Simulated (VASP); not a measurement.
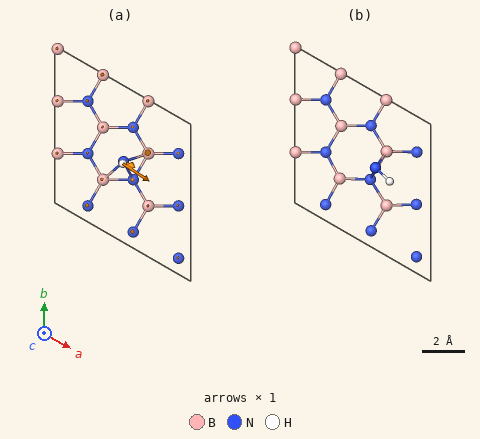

The structure of a slab of composition B9HN10 before (left) and after (right) a relaxation, at one scale. The orange arrows give the displacements, at their true length.

A ball-and-stick model of the cell of the calculation, outlined in the plane, without the vacuum (origin shifted), seen along the c axis.

The run lets the atoms move in a fixed cell.

The calculation used Kohn-Sham DFT of a periodic cell, PBE, VASP PAW PBE potentials, recommended in VASP 6.6.1.

Input file:
```
SYSTEM = B9HN10
  PREC = Accurate
  ENCUT = 520
  EDIFF = 1E-6
  ISMEAR = 0
  SIGMA = 0.02
  LREAL = Auto
  LASPH = .TRUE.
  NELM = 60
  ALGO = Fast
  ISIF = 2
  LWAVE = .FALSE.
  LCHARG = .FALSE.
  GGA = PE
  IBRION = 2
  NSW = 80
  EDIFFG = -0.03
```

Launched with:
```bash
cat potpaw_PBE.64/B/POTCAR potpaw_PBE.64/N/POTCAR potpaw_PBE.64/H/POTCAR > POTCAR
mpirun -np 1 vasp_std > vasp.out
```

**Summarise the run.**

The run was cut off at its time limit before the relaxation converged, so the last structure is only a point on the way. The atom that moves furthest relative to the layer's centre is the H atom (1.55 Å within the plane). Largest moves by element: H 1.55 Å, N 0.83 Å, B 0.42 Å. The cell doesn't change. Near-neighbour distances that change, for instance: B–N 1.692 → 2.423 Å, B–N 1.449 → 1.576 Å, B–N 1.647 → 1.526 Å, N–N 1.453 → 1.571 Å. Bond angles that change, for instance: N–B–N 81.0° → 115.7°, B–N–N 71.3° → 105.0°, N–N–H 133.8° → 103.6°. Over 45 geometry steps the energy falls by 5.096 eV per cell of the calculation. The largest force component goes from 7.5 to 0.089 eV/Å. At step 1 the optimiser overshot: the energy rose above the start, and later steps came back.

Run time: the PBE relaxation behind this (20 atoms in its input) was stopped at its time limit after 67 min of wall time on one MPI rank of Intel Xeon Platinum 8488C (Sapphire Rapids). The host was shared with other jobs.
